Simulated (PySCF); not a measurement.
**SiNH₂OF₂: excited-state calculation**

System: SiNH₂OF₂, multiplicity 2.
Method: TDDFT (PBE0)/6-31G*, UKS (PySCF 2.14.0).

The run did not end well. The geometry comes from this level: PBE0-D4/def2-TZVP.

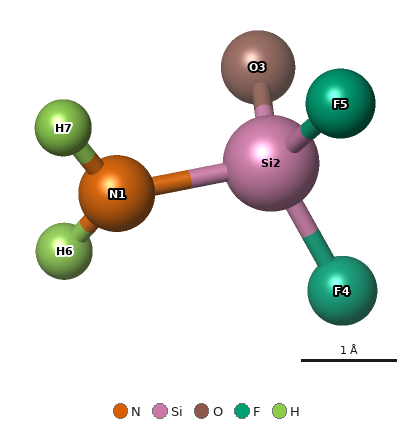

The structure (ball-and-stick view, seen at a tilt; atoms are numbered from 1 in the order of the input). Bond lengths as drawn: F–Si 1.58 Å, H–N 1.01 Å, N–Si 1.70 Å and O–Si 1.61 Å.

### Input (calc.py)
```python
from pyscf import gto, dft, tdscf

molecule = gto.M(
    atom='''
N       -0.337200       0.616000       0.733600
Si       0.308800      -0.463400      -0.406400
O       -0.535000      -0.096500      -1.732100
F        0.112100      -1.949400       0.079400
F        1.859900      -0.230100      -0.556400
H       -1.252500       0.460700       1.127000
H       -0.095000       1.594500       0.709100
''',
    basis='6-31g*',
    max_memory=1860,
    verbose=3,
    spin=1,
)

mf = dft.UKS(molecule, xc='pbe0')
mf.conv_tol = 1e-10
mf.grids.level = 4
mf.kernel()
if not mf.converged:
    mf = mf.newton().run(mf.mo_coeff, mf.mo_occ)

e_tot = mf.e_tot
print('E(%s) = %.9f' % ('PBE0', e_tot))

td = mf.TDDFT()
td.nstates = 3
td.kernel()
td.analyze()
roots = td.e * 27.211386
osc = td.oscillator_strength()
print('state   eV      nm      f')
for i, (w, f) in enumerate(zip(roots, osc), 1):
    print('%3d %9.4f %8.1f %9.5f' % (i, w, 1239.842 / w, f))
```

Hardware: 1 thread of Arm Neoverse V1, 24 GiB of memory available, shared host.

Launch command:
```bash
OMP_NUM_THREADS=1 python calc.py
```

### What the program printed
```
WARN: HOMO -0.321561067950805 >= LUMO -0.321561067950805

converged SCF energy = -619.999248682616  <S^2> = 0.75639101  2S+1 = 2.0063808
E(PBE0) = -619.999248683
```

### What the run reported

| quantity | value |
| --- | --- |
| outcome | stopped at the time limit |
| basis functions | 78 |
| wall time | 12 min |
| peak memory | 0.72 GiB |

### What went wrong

The run was cut off by its time limit, so the output is incomplete.
